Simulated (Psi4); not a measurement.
## Run report: C$_{2}$H$_{7}$Al (charge −1), single-point calculation

C$_{2}$H$_{7}$Al, charge −1, multiplicity 2, computed with MP2/def2-SVPD, UHF (Psi4 1.11).

The geometry was optimised with mp2/def2-SVPD.

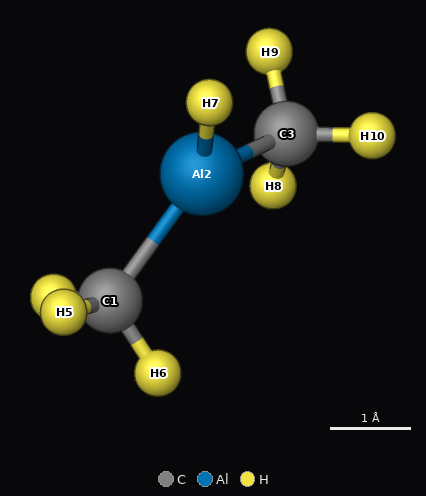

Fig. 1: The structure (ball-and-stick view, seen at a tilt; atoms are numbered from 1 in the order of the input). Sticks mark near contacts. Bond lengths as drawn: Al–C 1.97 Å, Al–H 1.59 Å and C–H 1.10 Å.

Input file (calc.dat):
```
memory 1600 mb

molecule mol {
  -1 2
  C     -1.230988     0.927159    -0.783599
  Al     0.503521     0.022278    -0.543873
  C      0.905927    -0.952622     1.121744
  H     -2.069297     0.226171    -0.631476
  H     -1.357921     1.390318    -1.773302
  H     -1.363731     1.720798    -0.027888
  H      1.605344     0.076397    -1.686325
  H      0.065256    -0.970590     1.832139
  H      1.190633    -1.998472     0.916384
  H      1.768791    -0.504257     1.643688
  units angstrom
  symmetry c1
}

set reference uhf
set num_frozen_docc 7

e, wfn = energy("mp2/def2-SVPD", return_wfn=True)
print_variables()
```

Launch command:
```bash
psi4 -i calc.dat -o calc.out -n 1
```

What the program printed:
```
Psi4 1.11 release

    SCF Algorithm Type (re)set to DF.

   => Loading Basis Set <=

    Name: DEF2-SVPD
    Role: ORBITAL
    Keyword: BASIS

         ---------------------------------------------------------
                                   SCF
                              UHF Reference
                        1 Threads,   1525 MiB Core
         ---------------------------------------------------------

  ==> Geometry <==

    Molecular point group: c1
    Full point group: C1

    Geometry (in Angstrom), charge = -1, multiplicity = 2:

       Center              X                  Y                   Z               Mass
    ------------   -----------------  -----------------  -----------------  -----------------
         C           -1.395072422366     0.923102280089    -0.605410006241    12.000000000000
         AL           0.339436577634     0.018221280089    -0.365684006241    26.981538530000
         C            0.741842577634    -0.956678719911     1.299932993759    12.000000000000
         H           -2.233381422366     0.222114280089    -0.453287006241     1.007825032230
         H           -1.522005422366     1.386261280089    -1.595113006241     1.007825032230
         H           -1.527815422366     1.716741280089     0.150300993759     1.007825032230
         H            1.441259577634     0.072340280089    -1.508136006241     1.007825032230
         H           -0.098828422366    -0.974646719911     2.010327993759     1.007825032230
         H            1.026548577634    -2.002528719911     1.094572993759     1.007825032230
         H            1.604706577634    -0.508313719911     1.821876993759     1.007825032230

  Running in c1 symmetry.

  Rotational constants: A =      0.67643  B =      0.16828  C =      0.14183 [cm^-1]
  Rotational constants: A =  20279.00213  B =   5044.92191  C =   4251.99214 [MHz]
  Nuclear repulsion =   95.730548619709879

  Charge       = -1
  Multiplicity = 2
  Electrons    = 33
  Nalpha       = 17
  Nbeta        = 16

  ==> Algorithm <==

  SCF Algorithm Type is DF.
  DIIS enabled.
  MOM disabled.
  Fractional occupation disabled.
  Guess Type is SAD.
  Energy threshold   = 1.00e-08
  Density threshold  = 1.00e-08
  Integral threshold = 1.00e-12

  ==> Primary Basis <==

  Basis Set: DEF2-SVPD
    Blend: DEF2-SVPD
    Number of shells: 54
    Number of basis functions: 120
    Number of Cartesian functions: 126
    Spherical Harmonics?: true
    Max angular momentum: 2

   => Loading Basis Set <=

    Name: (DEF2-SVPD AUX)
    Role: JKFIT
    Keyword: DF_BASIS_SCF

  ==> Integral Setup <==

  DFHelper Memory: AOs need 0.047 GiB; user supplied 1.118 GiB.
  SCF_SUBTYPE=INCORE selected. In-core MEM_DF algorithm will be used.
  Using in-core AOs.

  ==> MemDFJK: Density-Fitted J/K Matrices <==

    J tasked:                   Yes
    K tasked:                   Yes
    wK tasked:                   No
    Memory [MiB]:              1144
    Algorithm:                 Core
    Schwarz Cutoff:           1E-12
    Mask sparsity (%):       0.5278
    Fitting Condition:        1E-10

   => Auxiliary Basis Set <=

  Basis Set: (DEF2-SVPD AUX)
    Blend: DEF2-UNIVERSAL-JKFIT
    Number of shells: 130
    Number of basis functions: 404
    Number of Cartesian functions: 473
    Spherical Harmonics?: true
    Max angular momentum: 4

  Minimum eigenvalue in the overlap matrix is 5.1954742669E-04.
  Reciprocal condition number of the overlap matrix is 6.0957362097E-05.
    Using symmetric orthogonalization.

  ==> Pre-Iterations <==

  SCF Guess: Superposition of Atomic Densities via on-the-fly atomic UHF (no occupation information).

   -------------------------
    Irrep   Nso     Nmo
   -------------------------
     A        120     120
   -------------------------
    Total     120     120
   -------------------------

  ==> Iterations <==

                           Total Energy        Delta E     RMS |[F,P]|

   @DF-UHF iter SAD:  -320.58136404244021   -3.20581e+02   0.00000e+00
   @DF-UHF iter   1:  -321.35946876101229   -7.78105e-01   4.42733e-03 DIIS/ADIIS
   @DF-UHF iter   2:  -321.50711225163207   -1.47643e-01   2.13598e-03 DIIS/ADIIS
   @DF-UHF iter   3:  -321.54419367243349   -3.70814e-02   2.97639e-04 DIIS/ADIIS
   @DF-UHF iter   4:  -321.54633092474609   -2.13725e-03   7.64469e-05 DIIS
   @DF-UHF iter   5:  -321.54651315997927   -1.82235e-04   3.54265e-05 DIIS
   @DF-UHF iter   6:  -321.54657526612249   -6.21061e-05   1.86129e-05 DIIS
   @DF-UHF iter   7:  -321.54660435242238   -2.90863e-05   7.93126e-06 DIIS
   @DF-UHF iter   8:  -321.54661275647027   -8.40405e-06   5.80492e-06 DIIS
   @DF-UHF iter   9:  -321.54661847773224   -5.72126e-06   5.28831e-06 DIIS
   @DF-UHF iter  10:  -321.54662488681083   -6.40908e-06   5.00625e-06 DIIS
   @DF-UHF iter  11:  -321.54663424545254   -9.35864e-06   4.70699e-06 DIIS
   @DF-UHF iter  12:  -321.54666207293747   -2.78275e-05   3.72211e-06 DIIS
   @DF-UHF iter  13:  -321.54669212745085   -3.00545e-05   3.85364e-06 DIIS
   @DF-UHF iter  14:  -321.54669127416491    8.53286e-07   3.40259e-06 DIIS
   @DF-UHF iter  15:  -321.54669354606074   -2.27190e-06   3.63996e-06 DIIS
   @DF-UHF iter  16:  -321.54669555326245   -2.00720e-06   1.78591e-06 DIIS
   @DF-UHF iter  17:  -321.54669681401680   -1.26075e-06   2.67033e-07 DIIS
   @DF-UHF iter  18:  -321.54669685559935   -4.15826e-08   2.85413e-07 DIIS
   @DF-UHF iter  19:  -321.54669686279362   -7.19427e-09   1.55821e-07 DIIS
   @DF-UHF iter  20:  -321.54669686771285   -4.91923e-09   1.40454e-07 DIIS
   @DF-UHF iter  21:  -321.54669686853015   -8.17295e-10   4.26545e-08 DIIS
   @DF-UHF iter  22:  -321.54669686857613   -4.59863e-11   7.80781e-09 DIIS
  Energy and wave function converged.

  ==> Post-Iterations <==

   @Spin Contamination Metric:   1.601477012E-02
   @S^2 Expected:                7.500000000E-01
   @S^2 Observed:                7.660147701E-01
   @S   Expected:                5.000000000E-01
   @S   Observed:                5.000000000E-01

    Orbital Energies [Eh]
    ---------------------

    Alpha Occupied:

       1A    -58.197973     2A    -11.021970     3A    -11.020885
       4A     -4.631901     5A     -2.955055     6A     -2.948490
       7A     -2.948170     8A     -0.730607     9A     -0.720149
      10A     -0.368873    11A     -0.363390    12A     -0.357211
      13A     -0.356329    14A     -0.336905    15A     -0.207908
      16A     -0.198202    17A      0.033604

    Alpha Virtual:

      18A      0.190625    19A      0.246964    20A      0.258630
      21A      0.278759    22A      0.293630    23A      0.299893
      24A      0.300296    25A      0.309199    26A      0.352128
      27A      0.374822    28A      0.388634    29A      0.391254
      30A      0.398240    31A      0.415579    32A      0.426697
      33A      0.442110    34A      0.446491    35A      0.465436
      36A      0.471842    37A      0.484829    38A      0.493640
      39A      0.515584    40A      0.557321    41A      0.562339
      42A      0.571059    43A      0.576723    44A      0.586510
      45A      0.591041    46A      0.612704    47A      0.621983
      48A      0.630848    49A      0.632887    50A      0.640422
      51A      0.641283    52A      0.658157    53A      0.664696
      54A      0.680995    55A      0.684498    56A      0.689489
      57A      0.696857    58A      0.713032    59A      0.717456
      60A      0.734513    61A      0.753346    62A      0.776376
      63A      0.780700    64A      0.786508    65A      0.841509
      66A      0.854475    67A      0.946607    68A      1.019976
      69A      1.043398    70A      1.086617    71A      1.093697
      72A      1.140452    73A      1.142233    74A      1.165170
      75A      1.249499    76A      1.282492    77A      1.292977
      78A      1.305972    79A      1.319956    80A      1.343354
      81A      1.379618    82A      1.394995    83A      1.444183
      84A      1.459677    85A      1.469164    86A      1.477082
      87A      1.518834    88A      1.539288    89A      1.575676
      90A      1.979119    91A      2.000591    92A      2.009740
      93A      2.101742    94A      2.117071    95A      2.132265
      96A      2.243984    97A      2.263001    98A      2.328237
      99A      2.340652   100A      2.357245   101A      2.366573
     102A      2.402338   103A      2.465318   104A      2.474590
     105A      2.487465   106A      2.499897   107A      2.509016
     108A      2.653712   109A      2.834231   110A      2.855315
     111A      2.995553   112A      3.002979   113A      3.015227
     114A      3.024985   115A      3.270166   116A      3.273075
     117A      3.612031   118A      3.613869   119A      3.618822
     120A      3.627181

    Beta Occupied:

       1A    -58.195168     2A    -11.023270     3A    -11.022440
       4A     -4.627680     5A     -2.946243     6A     -2.946000
       7A     -2.942822     8A     -0.730003     9A     -0.720549
      10A     -0.368170    11A     -0.357023    12A     -0.355677
      13A     -0.350835    14A     -0.317088    15A     -0.212798
      16A     -0.209635

    Beta Virtual:

      17A      0.199559    18A      0.249960    19A      0.262775
      20A      0.291666    21A      0.298762    22A      0.301975
      23A      0.305097    24A      0.314679    25A      0.319750
      26A      0.361833    27A      0.378430    28A      0.397964
      29A      0.398846    30A      0.403879    31A      0.429751
      32A      0.443548    33A      0.447523    34A      0.453076
      35A      0.470732    36A      0.472984    37A      0.499762
      38A      0.502417    39A      0.547507    40A      0.562900
      41A      0.568049    42A      0.580852    43A      0.586826
      44A      0.591513    45A      0.596977    46A      0.615541
      47A      0.626475    48A      0.633072    49A      0.638655
      50A      0.643840    51A      0.649017    52A      0.666051
      53A      0.668063    54A      0.684337    55A      0.689485
      56A      0.698237    57A      0.705885    58A      0.719666
      59A      0.721054    60A      0.736954    61A      0.757255
      62A      0.779314    63A      0.785895    64A      0.788991
      65A      0.844721    66A      0.862257    67A      0.974975
      68A      1.025473    69A      1.048305    70A      1.100244
      71A      1.107981    72A      1.143540    73A      1.154152
      74A      1.166774    75A      1.250087    76A      1.288263
      77A      1.297771    78A      1.310290    79A      1.323463
      80A      1.345491    81A      1.380328    82A      1.394617
      83A      1.442645    84A      1.462498    85A      1.470545
      86A      1.477067    87A      1.519552    88A      1.541054
      89A      1.575676    90A      1.981291    91A      2.002001
      92A      2.010212    93A      2.101713    94A      2.118427
      95A      2.133769    96A      2.240129    97A      2.258425
      98A      2.330488    99A      2.342599   100A      2.355227
     101A      2.367169   102A      2.402343   103A      2.465129
     104A      2.475047   105A      2.488102   106A      2.499175
     107A      2.508333   108A      2.650213   109A      2.833716
     110A      2.854918   111A      2.995095   112A      3.002533
     113A      3.014748   114A      3.024425   115A      3.270493
     116A      3.273358   117A      3.612400   118A      3.613353
     119A      3.619177   120A      3.626648

    Final Occupation by Irrep:
              A
    DOCC [    16 ]
    SOCC [     1 ]
    NA   [    17 ]
    NB   [    16 ]

  @DF-UHF Final Energy:  -321.54669686857613

   => Energetics <=

    Nuclear Repulsion Energy =             95.7305486197098787
    One-Electron Energy =                -639.8987043853865089
    Two-Electron Energy =                 222.6214588971004957
    Total Energy =                       -321.5466968685760776

  UHF NO Occupations:
  HONO-2 :   15  A 1.9993173
  HONO-1 :   16  A 1.9931598
  HONO-0 :   17  A 1.0000000
  LUNO+0 :   18  A 0.0068402
  LUNO+1 :   19  A 0.0006827
  LUNO+2 :   20  A 0.0003634
  LUNO+3 :   21  A 0.0000820

Computation Completed

Properties will be evaluated at   0.000000,   0.000000,   0.000000 [a0]

Properties computed using the SCF density matrix

 Multipole Moments:

 ------------------------------------------------------------------------------------
     Multipole            Electronic (a.u.)      Nuclear  (a.u.)        Total (a.u.)
 ------------------------------------------------------------------------------------

 L = 1.  Multiply by 2.5417464519 to convert [e a0] to [Debye]
 Dipole X            :          0.9248313           -1.5424313           -0.6176001
 Dipole Y            :          0.5337352           -0.0994261            0.4343090
 Dipole Z            :         -0.5167410            1.7646051            1.2478641
 Magnitude           :                                                    1.4584989

 ------------------------------------------------------------------------------------

	total time  =          4 seconds =       0.07 minutes

  //>>>>>>>>>>>>>>>>>>>>>>>>>>>>>>>>>>>//
  //               DFMP2               //
  //<<<<<<<<<<<<<<<<<<<<<<<<<<<<<<<<<<<//

   => Loading Basis Set <=

    Name: (DEF2-SVPD AUX)
    Role: RIFIT
    Keyword: DF_BASIS_MP2

	 --------------------------------------------------------
	                          DF-MP2
	      2nd-Order Density-Fitted Moller-Plesset Theory
	              UMP2 Wavefunction,   1 Threads

	 --------------------------------------------------------

	 --------------------------------------------------------
	                 NBF =   120, NAUX =   367
	 --------------------------------------------------------
	   CLASS    FOCC     OCC    AOCC    AVIR     VIR    FVIR
	   ALPHA       7      17      10     103     103       0
	    BETA       7      16       9     104     104       0
	 --------------------------------------------------------

	-----------------------------------------------------------
	 ==================> DF-MP2 Energies <====================
	-----------------------------------------------------------
	 Reference Energy          =    -321.5466968685761344 [Eh]
	 Singles Energy            =      -0.0000000000000000 [Eh]
	 Same-Spin Energy          =      -0.0851332535967503 [Eh]
	 Opposite-Spin Energy      =      -0.3131659268551429 [Eh]
	 Correlation Energy        =      -0.3982991804518932 [Eh]
	 Total Energy              =    -321.9449960490280205 [Eh]
	-----------------------------------------------------------
	 ================> DF-SCS-MP2 Energies <==================
	-----------------------------------------------------------
	 SCS Same-Spin Scale       =       0.3333333333333333 [-]
	 SCS Opposite-Spin Scale   =       1.2000000000000000 [-]
	 SCS Same-Spin Energy      =      -0.0283777511989168 [Eh]
	 SCS Opposite-Spin Energy  =      -0.3757991122261715 [Eh]
	 SCS Correlation Energy    =      -0.4041768634250882 [Eh]
	 SCS Total Energy          =    -321.9508737320012415 [Eh]
	-----------------------------------------------------------

	total time  =          1 seconds =       0.02 minutes

  Variable Map:
  ----------------------------------------------------------------------------
  "CURRENT CORRELATION ENERGY"           =>      -0.398299180452
  "CURRENT ENERGY"                       =>    -321.944996049028
  "CURRENT REFERENCE ENERGY"             =>    -321.546696868576
  "CUSTOM SCS-MP2 CORRELATION ENERGY"    =>      -0.404176863425
  "CUSTOM SCS-MP2 TOTAL ENERGY"          =>    -321.950873732001
  "DD SOLVATION ENERGY"                  =>       0.000000000000
  "HF KINETIC ENERGY"                    =>     321.020629921134
  "HF POTENTIAL ENERGY"                  =>    -642.567326789710
  "HF TOTAL ENERGY"                      =>    -321.546696868576
  "HF VIRIAL RATIO"                      =>       2.001638732525
  "MP2 CORRELATION ENERGY"               =>      -0.398299180452
  "MP2 DOUBLES ENERGY"                   =>      -0.398299180452
  "MP2 OPPOSITE-SPIN CORRELATION ENERGY" =>      -0.313165926855
  "MP2 SAME-SPIN CORRELATION ENERGY"     =>      -0.085133253597
  "MP2 SINGLES ENERGY"                   =>      -0.000000000000
  "MP2 TOTAL ENERGY"                     =>    -321.944996049028
  "NUCLEAR REPULSION ENERGY"             =>      95.730548619710
  "ONE-ELECTRON ENERGY"                  =>    -639.898704385387
  "PCM POLARIZATION ENERGY"              =>       0.000000000000
  "PE ENERGY"                            =>       0.000000000000
  "SCF ITERATION ENERGY"                 =>    -321.546696868576
  "SCF ITERATIONS"                       =>      22.000000000000
  "SCF TOTAL ENERGY"                     =>    -321.546696868576
  "SCS-MP2 CORRELATION ENERGY"           =>      -0.404176863425
  "SCS-MP2 TOTAL ENERGY"                 =>    -321.950873732001
  "TWO-ELECTRON ENERGY"                  =>     222.621458897100

  Array Variable Map:
  ----------------------------------------------------------------------------
  "CURRENT DIPOLE"                       =>      -0.617600092897 ... 1.247864090004 1 by 3
  "SCF DIPOLE"                           =>      -0.617600092897 ... 1.247864090004 1 by 3
  "SCF TOTAL ENERGIES"                   =>    -320.581364042440 ... -321.546696868576 1 by 23

    Psi4 run time: 0:00:05.27
```

Results in brief:

| quantity | value |
| --- | --- |
| outcome | converged |
| total energy | −321.944996 hartree |
| SCF energy | −321.546697 hartree |
| MP2 energy | −321.944996 hartree |
| correlation energy | −0.398299 hartree |
| basis functions | 120 |
| ⟨S²⟩ | 0.766 |
| hardware | 1 thread of AMD EPYC (Zen 3), 192 GiB of memory available, shared host |
| wall time | 7.5 s |
| peak memory | 0.23 GiB |

Remarks:

Further notes kept with the run: unbound anion.
